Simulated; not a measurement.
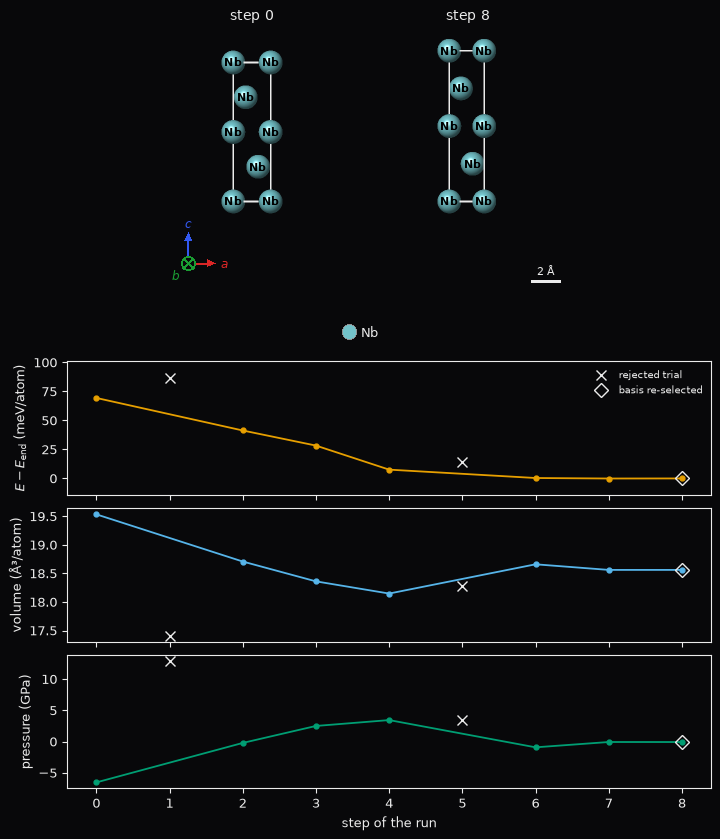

First and last geometry of a relaxation of solid Nb (built on the dhcp_194 type) (coarse preliminary run), with the history of the run. Style: spheres-only. Shown: the cell of the calculation, along the b axis.

Case: dhcp type (P6_3/mmc, No. 194).

Computed with DFT PBE, scalar-relativistic, plane waves, PAW.

Input file:
```yaml
crystal:
  lattice:
    - [3.0357324363, 0.0, 0.0]
    - [-1.5178662181, 2.6290214089, 0.0]
    - [0.0, 0.0, 9.7908362781]
  atoms:
    - { symbol: Nb, position: [0.0, 0.0, 0.0] }
    - { symbol: Nb, position: [0.0, 0.0, 0.5] }
    - { symbol: Nb, position: [0.3333333333, 0.6666666667, 0.75] }
    - { symbol: Nb, position: [0.6666666667, 0.3333333333, 0.25] }
basis:
  ecutwfc: 420
kpoints:
  mp_grid: { grid: [6, 6, 2] }
hamiltonian:
  xc: pbe
scf:
  occupations: { method: gaussian, width: 0.1 }
  lower_state_search: "off"
output:
  forces: true
  stress: true
  eigenvalues: true
relax:
  adjacent_minimum: "off"
  f_tol: 0.04
  max_steps: 70
  cell: { stress_tol: 0.4 }
```

Read the history and describe the run.

It converged. After 5 accepted moves (8 points after the start) the energy has fallen by 69.4 meV per atom. All forces vanish by symmetry, so only the cell relaxes. The pressure goes from −6.52 to −0.06 GPa. The line search rejected the trial steps at points 1, 5 of the run. The SCF was repeated once at an unchanged geometry on a basis and grid sized afresh for the cell, which shifted the energy by 0.1 meV per atom at most. No atom moves by more than 0.005 Å relative to the cell. The volume changes by −5.0 %, with a = b 3.036 → 2.842 Å (−6.4 %), c 9.791 → 10.618 Å (+8.5 %). Near-neighbour distances that change, for instance: Nb1–Nb1 3.036 → 2.842 Å, Nb1–Nb3 3.011 → 3.121 Å. The space group stays P6_3/mmc (No. 194). The run took about 15 core-seconds on a shared host.

```tsv
step	E − E(0), meV/atom	pressure, GPa	volume, Å³/atom	note
0	0.00	-6.52	19.535	
1	17.60	12.86	17.413	rejected
2	-28.06	-0.21	18.709	
3	-41.07	2.51	18.361	
4	-61.82	3.45	18.148	
5	-54.83	3.40	18.287	rejected
6	-69.05	-0.91	18.660	
7	-69.48	-0.06	18.562	
8	-69.42	-0.06	18.562	same geometry, new basis
```
